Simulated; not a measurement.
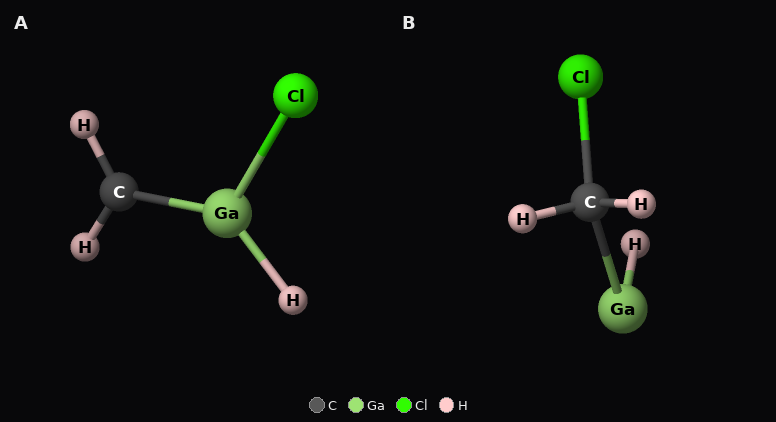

2 stationary structures of one formula. Charge −1, singlet. Geometries: PBE0-D4/def2-TZVPD. Electronic energies: RHF-CCSD(T) (frozen core)/def2-TZVPPD, without zero-point energy. No frequency run is at hand to confirm each as a minimum.

> Which is lowest in energy, and by how much?

A is lowest (Cs); B lies 41.5 kcal/mol above it (Cs).

Give E(B) − E(A) in kcal/mol at these levels too: B3LYP-D4/def2-TZVPPD; ωB97M-V/def2-TZVPPD; PBE-D4/def2-TZVPPD; RHF-CCSD(T) (frozen core)/def2-TZVPPD; PBE0-D4/def2-TZVPPD; r2SCAN-D4/def2-TZVPPD; PBE0-D4/def2-TZVPD.

```
                                level  E(B) − E(A) (kcal/mol)
                 B3LYP-D4/def2-TZVPPD                   +36.4
                  ωB97M-V/def2-TZVPPD                   +38.0
                   PBE-D4/def2-TZVPPD                   +36.0
RHF-CCSD(T) (frozen core)/def2-TZVPPD                   +41.5
                  PBE0-D4/def2-TZVPPD                   +37.6
                r2SCAN-D4/def2-TZVPPD                   +40.1
                   PBE0-D4/def2-TZVPD                   +37.5
```

Run times: 14 timed runs behind this (inputs of 6 atoms) took 3 to 86 s of wall time each (median 6 s), on 2 threads of Intel Xeon Platinum 8259CL. For example: PBE-D4/def2-TZVPPD (2 runs), 3 to 3.7 s each; CCSD(T)/def2-TZVPPD (2 runs), 77 to 86 s each. The times give a sense of scale, and aren't a controlled comparison. The hosts were shared, and the program was a development build.
